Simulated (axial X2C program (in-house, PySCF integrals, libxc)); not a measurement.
# Relativistic diatomic calculation for MtLi

- system: MtLi, single determinant with Ω = 4.
- method: PBE0, two-component X2C with atomic mean-field Coulomb and Gaunt terms, Mt dyall-v2z, Li dyall-v2z (cores contracted) (axial X2C program (in-house, PySCF integrals, libxc))

**Log**
```
two-component X2C + atomic mean field  PBE0
basis functions 189  fitting functions 984  grid points 5083
iter        total energy     max residual
   1     -43870.914628242     7.35e-06
   2     -43870.914628254     9.19e-06
   3     -43870.914628259     5.93e-06
   4     -43870.914628274     4.03e-06
   5     -43870.914628279     3.29e-06
   6     -43870.914628283     2.26e-06
   7     -43870.914628284     4.49e-07
converged
one-electron -59149.66268735  Coulomb 15945.42440609  exact exchange -167.28662777  xc functional -516.07235497  nuclear repulsion 73.13649534  atomic mean-field constant -56.45385962
```

**The points of the curve**

```
R (Å)    E (hartree)  dipole (D; origin at the first atom, positive when the second is positive)  highest filled (eV)  lowest empty (eV)
2.058  −43870.900657                                                                        4.55                −4.41              −1.70
2.153  −43870.908805                                                                        4.89                −4.26              −1.54
2.224  −43870.912311                                                                        5.14                −4.16              −1.47
2.295  −43870.914136                                                                        5.40                −4.07              −1.51
2.366  −43870.914628                                                                        5.66                −3.99              −1.55
2.449  −43870.913907                                                                        5.93                −3.91              −1.61
2.532  −43870.912184                                                                        6.18                −3.85              −1.67
2.638  −43870.908936                                                                        6.43                −3.81              −1.75
2.768  −43870.904148                                                                        6.53                −3.82              −1.88
2.958  −43870.897200                                                                        5.87                −3.88              −2.11
```

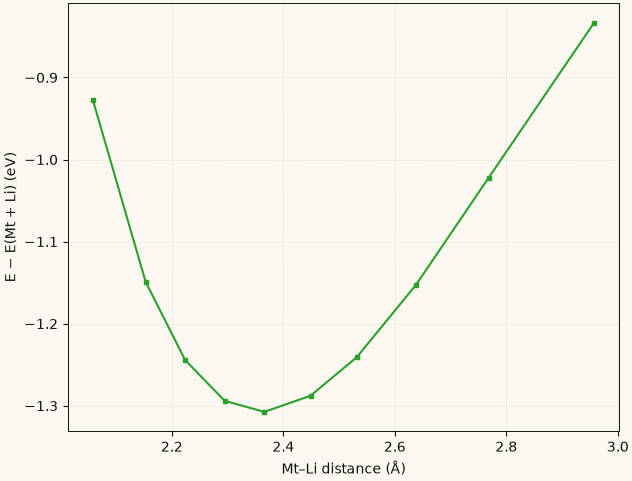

Figure 1. Energy at 10 bond lengths, for one set of occupations held fixed; the line joins the points. A polynomial of degree 6 through 9 points gives rₑ = 2.361 Å, ωₑ = 473.4 cm⁻¹, ωₑxₑ = 3.7 cm⁻¹ and Bₑ = 0.4418 cm⁻¹. The minimum lies 1.31 eV below Mt + Li, each computed as one determinant at the same level.

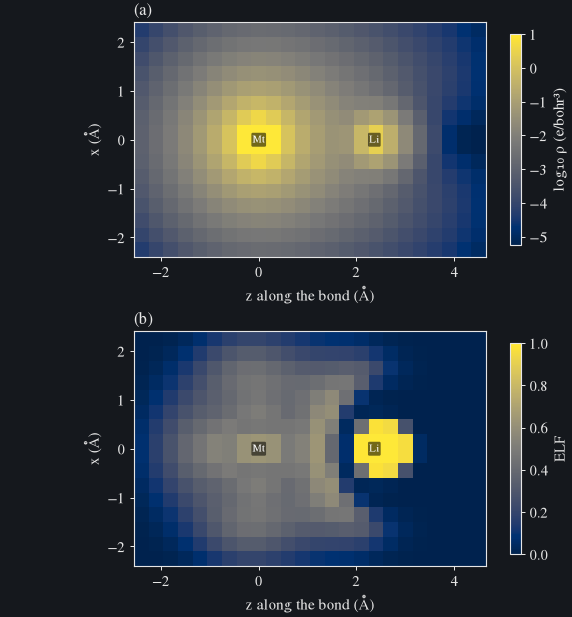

Figure 2. (a) electron density on a logarithmic scale; (b) electron localisation function, in a plane that holds the axis, at 2.37 Å, on points 0.3 Å apart (one half computed, the other mirrored); the structure near the nuclei is finer than these points.

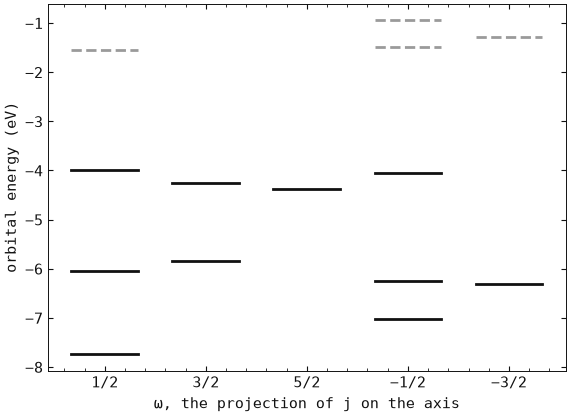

Figure 3. Orbital energies near the frontier at 2.37 Å, filled (solid) and empty (dashed). The highest filled spinor (1/2; 91 % Mt d, 7 % Li p) lies at −3.99 eV, the lowest empty one (1/2; 50 % Li s, 26 % Mt p) at −1.55 eV.

**The input**
```
{"zs": [109, 3], "q": 0, "bas": ["dyall-v2z", "dyall-v2z"], "levels": ["PBE0", "HF", "PBE50", "BP86"], "cc": false, "r0": 2.62, "npts": 10, "nst": 2, "ntry": 6, "thr": -0.6}
```

The line is the task of a batch: nuclear charges, charge, bases, the levels to run, a first guess of the distance and further settings. This report covers PBE0 with spin-orbit coupling. The log is that of the reference distance 2.366 Å, started from orbitals converged before.

The run was one of a batch that the task file lists, launched with:
```bash
python <driver script> task.json out
```

**Key numbers**

| quantity | value |
| --- | --- |
| outcome | converged |
| bond length rₑ | 2.361 Å |
| ωₑ | 473.4 cm⁻¹ |
| energy at the minimum | −43870.91463 hartree |
| depth below the fragments | 1.31 eV |
| hardware | 1 CPU thread, shared host |
| wall time | 18 s |
